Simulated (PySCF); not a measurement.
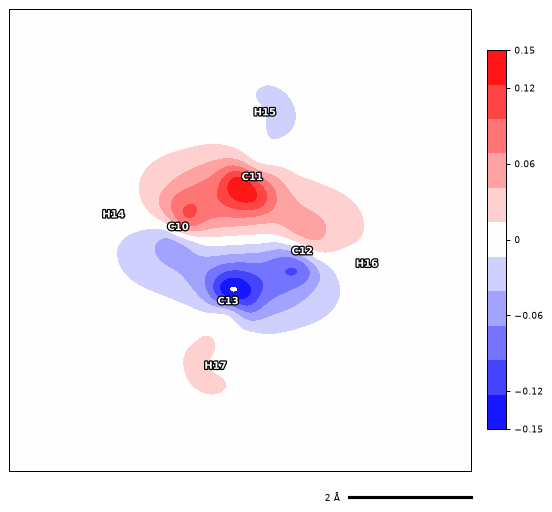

The picture shows: C8H8La (charge −1). The HOMO on the plane of atoms C11, C12 and C13 (values in Å⁻³ᐟ²; the overall sign is arbitrary).

Core potentials replace the inner electrons of La; the highest occupied orbital lies above zero, a sign that basis and functional describe the outermost electron poorly.

Theory: RKS TPSS, La lcecp-1-SVP with ECP46, C def2-SVP, H def2-SVP; non-relativistic Hamiltonian with scalar-relativistic core potentials where named; density fitting in PySCF 2.14.0.

The calculation's input:

```
mol = gto.M(atom='''
La     0.00000     0.00000     0.00000
C      1.00030     0.26830     2.53435
C     -0.26830     1.00030     2.53435
C     -1.00030    -0.26830     2.53435
C      0.26830    -1.00030     2.53435
H      2.04267     0.54806     2.72854
H     -0.54806     2.04267     2.72854
H     -2.04267    -0.54806     2.72854
H      0.54806    -2.04267     2.72854
C      1.00030    -0.26830    -2.53435
C     -0.26830    -1.00030    -2.53435
C     -1.00030     0.26830    -2.53435
C      0.26830     1.00030    -2.53435
H      2.04267    -0.54806    -2.72854
H     -0.54806    -2.04267    -2.72854
H     -2.04267     0.54806    -2.72854
H      0.54806     2.04267    -2.72854''',
    basis={'La': 'lcecp-1-SVP', 'C': 'def2-SVP', 'H': 'def2-SVP'},
    ecp={'La': 'lcecp-1-SVP'},
    charge=-1, spin=0)
mf = dft.RKS(mol, xc='TPSS')
mf.grids.atom_grid = (75, 302)  # f atoms: at least (60, 302), unpruned
mf = mf.density_fit()  # La AutoAux, C def2-universal-JKFIT, H def2-universal-JKFIT
mf.conv_tol = 1e-09; mf.max_cycle = 55
mf.kernel(dm0)
```

Command:

```sh
OMP_NUM_THREADS=4 python run.py
```

Where does this orbital lie, and at what energy?

By Hirshfeld shares it lies mainly on C3 (about 15 %), C5 (about 15 %), C13 (about 15 %), C11 (about 15 %) and La1 (about 15 %). It is one of a degenerate set, so its orientation is arbitrary. Its energy is 0.98 eV.

Cost: the PySCF run behind this (17 atoms in its input) took 10 s of wall time on 4 threads of AMD EPYC 9R45 (Zen 5). The host was shared, so the time is rough.
